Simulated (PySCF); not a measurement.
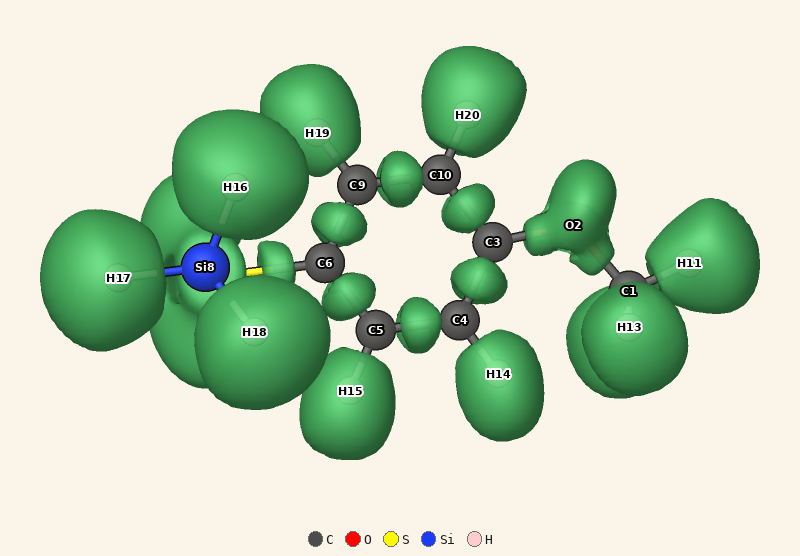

*C$_{7}$H$_{10}$OSSi. Isosurface of the ELF at 0.75 (green), seen at a tilt. Only the valence region is drawn (cores and ρ < 0.01 e/Å³ removed).*

Geometry: GFN2-xTB.

Computed with PySCF 2.14.0, PBE0/pcSseg-1, SCF density, gas phase, non-relativistic.

Input file:

```
{"job": {"kind": "nmr", "xc": "PBE0", "basis": "pcSseg-1"}, "charge": 0, "multiplicity": 1}
C     -3.607145     0.268939     0.498912
O     -2.684431    -0.766289     0.260568
C     -1.415393    -0.436131    -0.102977
C     -0.928858     0.862543    -0.209946
C      0.383578     1.078446    -0.594843
C      1.217564     0.010787    -0.871564
S      2.897358     0.305484    -1.399036
Si     3.838886     0.199314     0.522220
C      0.739320    -1.287793    -0.765554
C     -0.565179    -1.508783    -0.382111
H     -4.551094    -0.224188     0.725402
H     -3.734075     0.904835    -0.383085
H     -3.308586     0.885775     1.352733
H     -1.557783     1.713474    -0.000455
H      0.760736     2.086044    -0.684190
H      3.580302    -1.120945     1.084227
H      5.237821     0.430893     0.213681
H      3.258130     1.235755     1.368111
H      1.391573    -2.118031    -0.990617
H     -0.957871    -2.509452    -0.295419
```

Run with:

```sh
OMP_NUM_THREADS=1 python probes_run.py task.json out
```

**Where are the electrons localised?**

The ELF exceeds this value in six regions between bonded C–C atoms (shared pairs), one region between bonded C–S atoms (shared pairs), ten regions around hydrogen nuclei, one region on O in which the atom's valence shell and bonds are merged and one region on S in which the atom's valence shell and bonds are merged.

Values along some short contacts:
C–O (1.36 Å): the ELF peaks at about 0.90 between the atoms, as expected for a polar covalent bond. C–C (1.38 Å): the ELF peaks at about 0.95 between the atoms: a covalent bond.

Time and hardware: the PBE0/pcSseg-1 NMR shielding run behind this (20 atoms in its input) took 55 s (wall time) on one thread of Arm Neoverse V2, with a peak memory of 1.1 GiB. The host was shared, so the time is rough.
